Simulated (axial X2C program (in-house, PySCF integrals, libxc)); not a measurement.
# Relativistic diatomic calculation, with input and output: RfLi⁻

System: RfLi⁻, single determinant with Ω = 1.
Method: PBE0, two-component X2C with atomic mean-field Coulomb and Gaunt terms, Rf dyall-acv3z, Li dyall-av3z (cores contracted) (axial X2C program (in-house, PySCF integrals, libxc)).

## Outcome

```
   quantity                                                                 value
    outcome                           not converged in a step after the SCF shown
   hardware  1 thread of Arm Neoverse V2, 24 GiB of memory available, shared host
  wall time                                                                 1.4 s
peak memory                                                              0.56 GiB
```

## What went wrong

The SCF whose log is shown converged, but a later step did not. The run therefore gave no full result.

## The input
```
{"zs": [104, 3], "q": -1, "bas": ["dyall-acv3z", "dyall-av3z"], "levels": ["PBE0", "HF", "M06"], "cc": true, "r0": 2.9, "thr": -1.0, "nmax": 90, "npts": 10, "nst": 2, "ntry": 6}
```

The line is the task of a batch: nuclear charges, charge, bases, the levels to run, a first guess of the distance and further settings. This report covers PBE0 with spin-orbit coupling. The log is that of the reference distance 3.162 Å, started from orbitals converged before.

Launched within a batch (the task file carries these settings):
```bash
python <driver script> task.json out
```

## Output
```
two-component X2C + atomic mean field  PBE0
basis functions 282  fitting functions 1218  grid points 5088
iter        total energy     max residual
   1     -38647.131412593     2.17e-05
   2     -38647.131412625     1.90e-05
   3     -38647.131412713     2.29e-05
   4     -38647.131412743     3.36e-05
   5     -38647.131412771     9.44e-06
   6     -38647.131412782     6.05e-06
   7     -38647.131412786     7.13e-06
converged
one-electron -52273.67772328  Coulomb 14242.42789428  exact exchange -152.16224777  xc functional -468.38509569  nuclear repulsion 52.21482916  atomic mean-field constant -47.54906949
```

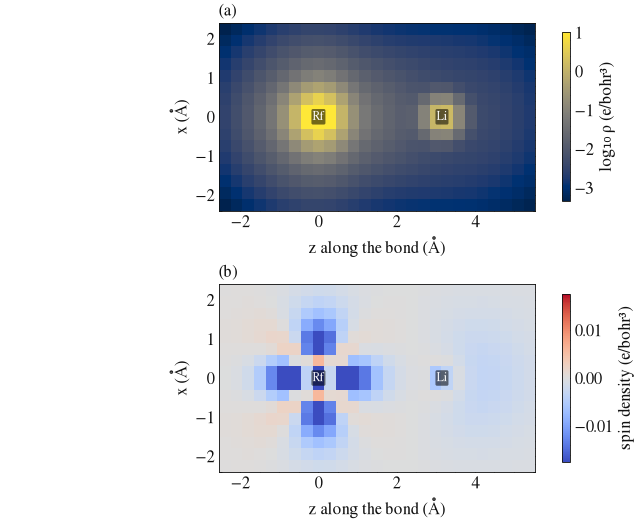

Fig. 1: (a) electron density on a logarithmic scale; (b) spin density, in a plane that holds the axis, at 3.16 Å, on points 0.3 Å apart (one half computed, the other mirrored); the structure near the nuclei is finer than these points.

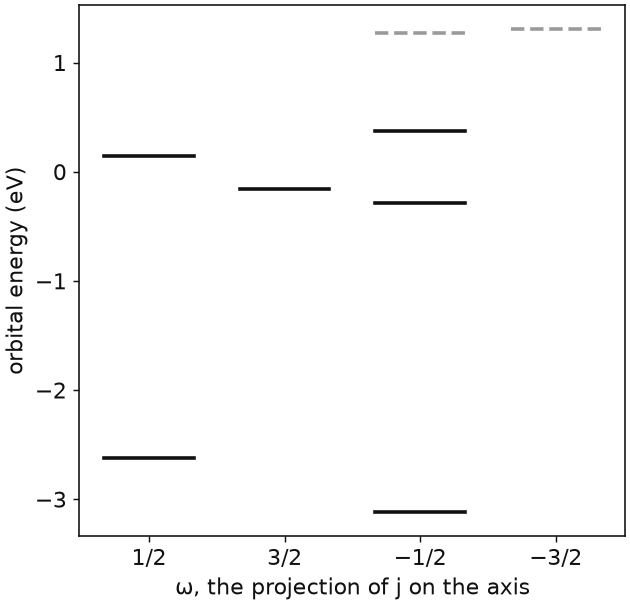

Fig. 2: Orbital energies near the frontier at 3.16 Å, filled (solid) and empty (dashed). The highest filled spinor (−1/2; 32 % Rf d, 27 % Li s) lies at 0.37 eV, the lowest empty one (−1/2; 79 % Li p, 15 % Li s) at 1.27 eV. A filled level above zero is held only by the finite basis .
